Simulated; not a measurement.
Single-point calculation of KRb2

System: KRb2 (3 atoms in the cell).
Method: DFT, PBE, plane waves, PAW, no spin polarisation.

The structure was made by a generator, so it may or may not be a known phase.

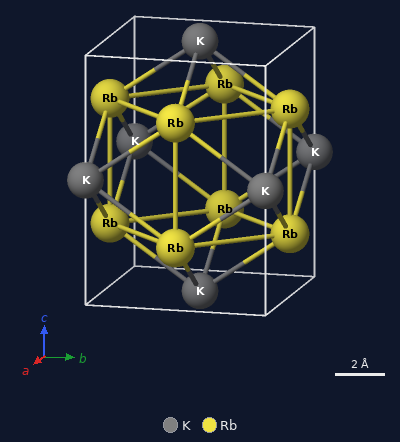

The structure as given in the input (ball-and-stick view of the cell 2 times as large as that of the calculation, set on its symmetry axes, seen slightly off an axis). An atom can appear more than once, as a periodic image. Near neighbours in the periodic cell (some may lie outside the picture): K has 8 Rb at 4.62 Å; Rb has 4 K at 4.62 Å and 6 Rb at 5.22 to 5.39 Å.

**Input**
```yaml
crystal:
  lattice:
    - [-3.8079276109, 3.8079276109, 5.2191564517]
    - [3.8079276109, -3.8079276109, 5.2191564517]
    - [3.8079276109, 3.8079276109, -5.2191564517]
  atoms:
    - { symbol: K, position: [0.5, 0.5, 0.0] }
    - { symbol: Rb, position: [0.75, 0.25, 0.5] }
    - { symbol: Rb, position: [0.25, 0.75, 0.5] }
basis:
  ecutwfc: 420
kpoints:
  mp_grid: { grid: [8, 8, 8] }
hamiltonian:
  xc: pbe
scf:
  occupations: { method: gaussian, width: 0.1 }
  n_extra_bands: 16
output:
  forces: true
  eigenvalues: true
  stress: true
```

Command:
```bash
dft run input.yaml --threads 1 --pin off --max-ram 2560MiB --backend cpu --events-out ev --progress --plain --runs-dir out
```

**What the program printed**
```
scf.n_extra_bands = 16 over 14 filled bands (N_el = 27.0): the run solves 30 bands
Engine: dft, x86_64-unknown-linux-gnu
Pseudopotentials: kind: paw
Pseudopotential: K, paw, valence charge 9, recommended cutoff 420 eV (normal), K.paw
Pseudopotential: Rb, paw, valence charge 9, recommended cutoff 420 eV (normal), Rb.paw
Functional definition: PBE
  parameter kappa = 0.804
  parameter beta = 0.06672455060314922
  exchange = pbe_x(kappa = kappa, mu = beta*pi^2/3)
  correlation = pbe_c(beta = beta)
Crystal: 3 atoms, lattice volume = 302.718 Å³
Basis set: ecut = 420 eV, 5897 PW (Γ), exchange–correlation on 108×108×108 points (8 copies of the dense FFT grid, shifted against one another)
Bands: 30, of which v1, the nominal top of the filled ones, is band 14 counted from 1 (13 counted from 0)
Symmetry: 16 space group operations
Space group: I4/mmm (ITA 139), of the structure as read, at distance tolerance 6.7e-5 Å
k-points: 59 of 512
Non-local potential: K, projectors of the file, l = 0: 3, l = 1: 2, l = 2: 2
Non-local potential: Rb, projectors of the file, l = 0: 3, l = 1: 2, l = 2: 2
PAW form: soft (Blöchl's): semilocal exchange-correlation on the pseudo side does not see the compensation charge
PAW one-centre angular grid: K, 110 points (default); XC on 64 Gauss nodes
PAW one-centre angular grid: Rb, 110 points (default); XC on 64 Gauss nodes
Initial density: superposition of atomic densities (neutral atoms: chi_scale 0, normalization atom), corrected by the library's trained network
Initial wavefunctions: pseudopotential atomic-orbital guess
Functional: x = pbe(κ = 0.804, μ = 0.2195149727645171), c = pbe(β = 0.06672455060314922)
SCF iter   1: F=—  HF=-8072.172996 eV  |F-HF|=—  |Δ(HF+E_count)|=         —  Δρ=3.45e-4  dr2=1.17e-3  ethr=1.77e-3  ⟨swp⟩=8.1  Hψ=10488  notcnv=0  defer=45
preconditioner: auto → LDOS  [metal: Δε(μ)=0.030 eV  Ē_g=3.817 eV  σ=0.100 eV  W_gap=0.17  n_scr=26 (ndim 8)  ℏωp=3.7 eV  f_vac=0.027  D(μ)=2.59/eV (n_scr^D=14)  β→1.0]
SCF iter   2: F=—  HF=-8072.173266 eV  |F-HF|=—  |Δ(HF+E_count)|=   2.69e-4  Δρ=1.77e-4  dr2=2.64e-4  ethr=4.35e-6  ⟨swp⟩=2.5  Hψ=3075  notcnv=0  defer=58
SCF iter   3: F=—  HF=-8072.173292 eV  |F-HF|=—  |Δ(HF+E_count)|=   2.66e-5  Δρ=1.49e-4  dr2=5.17e-5  ethr=9.79e-7  ⟨swp⟩=2.0  Hψ=2060  notcnv=0  defer=58
SCF iter   4: F=—  HF=-8072.173211 eV  |F-HF|=—  |Δ(HF+E_count)|=   8.14e-5  Δρ=2.54e-5  dr2=2.22e-6  ethr=1.92e-7  ⟨swp⟩=2.0  Hψ=1615  notcnv=0  defer=58
SCF iter   5: F=—  HF=-8072.173212 eV  |F-HF|=—  |Δ(HF+E_count)|=   1.48e-6  Δρ=5.56e-6  dr2=1.86e-7  ethr=8.23e-9  ⟨swp⟩=3.0  Hψ=2075  notcnv=0  defer=58
SCF iter   6: F=-8072.173212 eV  HF=-8072.173212 eV  |F-HF|=4.35e-10  |Δ(HF+E_count)|=   2.83e-8  Δρ=1.93e-6  dr2=1.63e-8  ethr=3.70e-10  ⟨swp⟩=11.5  Hψ=9438  notcnv=0
SCF 1 converged in 6 iterations: F = -8072.173212 eV  dr2 = 1.63e-8
  greatest PAW one-centre occupation: 0.988 electrons in one spin orbital (limit 2), on the K atom at site 0 (counted from 0), in its partial waves of l = 0
SCF converged after 6 iterations
Free energy (F): -8072.173212 eV
Harris-Foulkes:  -8072.173212 eV  (|F-HF|=4.35e-10)
Internal energy: -8072.160252 eV  (E = F + TS)
E sigma→0 (E₀):  -8072.166732 eV
Entropy (-TS):   -0.012961 eV (-4.320 meV/atom)
Fermi energy:    1.257045 eV
--- Per-component energies (eV) ---
  E_band       = -401.221687
  E_kinetic    = 633.127507
  E_local      = -2358.017881  (includes V_loc(G=0)·N_el)
  E_nonlocal   = 360.247688
  E_hartree    = 749.522603
  E_xc         = -391.788323
  E_vxc        = -432.726796  (∫ρ·V_xc dr)
  E_paw        = -6017.925374  (= ΣΔE_a)
  E_vpaw       = -102.894916  (= ΣTr[D̂ρ^β])
  E_aug_tail   = -0.000005  (compensation charges beyond the density's cutoff)
  E_ewald      = -1047.326468
  E_smearing   = -0.012961  (= −TS)
  E_closure    = 0.000000  (closes the sum)
  Σ components = -8072.173212   (vs F -8072.173212, Δ=0.00e0)
--- Forces (eV/Å), atoms counted from 1 ---
  atom   1  K      0.00000000    -0.00000000     0.00000000
  atom   2  Rb     0.00000000     0.00000000    -0.00000000
  atom   3  Rb    -0.00000000    -0.00000000     0.00000000
  max |Σ_I F_I| component: 8.67e-19 eV/Å
--- Stress (GPa, compression-positive) ---
        0.008088      -0.000000      -0.000000
       -0.000000       0.008088       0.000000
       -0.000000       0.000000       0.011093
  P = ⅓ Tr σ = 0.0091 GPa (0.091 kbar)
--- Band table (eV; the first three rows and the last of 59) ---
  k-point 0: bands = ["-31.1189", "-27.7501", "-27.7484", "-14.6049", "-14.6029", "-14.6029", "-11.8472", "-11.8423", "-11.8423", "-11.8226", "-11.8226", "-11.8166", "-0.5730", "2.6988", "2.6988", "2.7610", "2.9895", "3.0831", "3.2971", "3.2971", "3.3024", "4.3370", "4.7049", "5.0871", "5.0871", "5.4252", "5.7587", "5.9030", "5.9030", "6.3226"]
  k-point 1: bands = ["-31.1189", "-27.7500", "-27.7485", "-14.6049", "-14.6029", "-14.6029", "-11.8474", "-11.8426", "-11.8388", "-11.8265", "-11.8224", "-11.8164", "-0.4778", "2.5044", "2.6174", "2.6625", "2.8499", "2.9704", "3.1294", "3.4546", "3.4686", "4.6474", "4.9649", "4.9913", "5.0933", "5.2822", "5.7715", "5.9328", "5.9567", "6.1009"]
  k-point 2: bands = ["-31.1189", "-27.7499", "-27.7486", "-14.6050", "-14.6030", "-14.6029", "-11.8481", "-11.8433", "-11.8358", "-11.8301", "-11.8218", "-11.8158", "-0.1983", "2.1066", "2.4245", "2.4767", "2.4925", "2.5209", "3.3208", "3.7649", "3.8029", "4.8007", "4.9940", "5.0404", "5.4212", "5.5585", "5.6894", "5.7947", "5.9910", "6.0086"]
  k-point 58: bands = ["-31.1189", "-27.7493", "-27.7492", "-14.6049", "-14.6031", "-14.6031", "-11.8527", "-11.8453", "-11.8453", "-11.8200", "-11.8200", "-11.8129", "0.8463", "0.9872", "1.9225", "1.9978", "2.3025", "2.3025", "3.8451", "4.3259", "4.3259", "4.5691", "4.5691", "4.6327", "5.8616", "5.9701", "6.0220", "6.0220", "6.1613", "6.4813"]
```

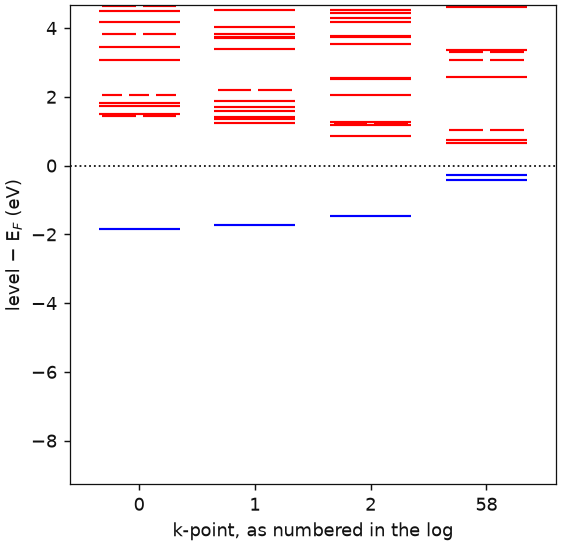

Kohn–Sham levels near the Fermi level (dotted) at the few k-points that the log prints; levels within 0.02 eV of each other stand side by side. The system is metallic on the full mesh.

**Key numbers**

- outcome: converged
- space group (tolerance 0.01 Å): I4/mmm (139)
- electrons treated: 27
- free energy: −8072.1732 eV
- Fermi energy: 1.257 eV
- gap on the k-point mesh: none (metallic)
- pressure: 0.01 GPa
- largest force (length of the vector): under 0.001 eV/Å
- hardware: 1 thread of Intel Xeon @ 2.50GHz (Skylake/Cascade Lake), 12 GiB of memory available, shared host
- wall time: 29 s
- peak memory: 0.75 GiB

**Notes**

Settings chosen away from the usual ones: scf.n_extra_bands set to 16.
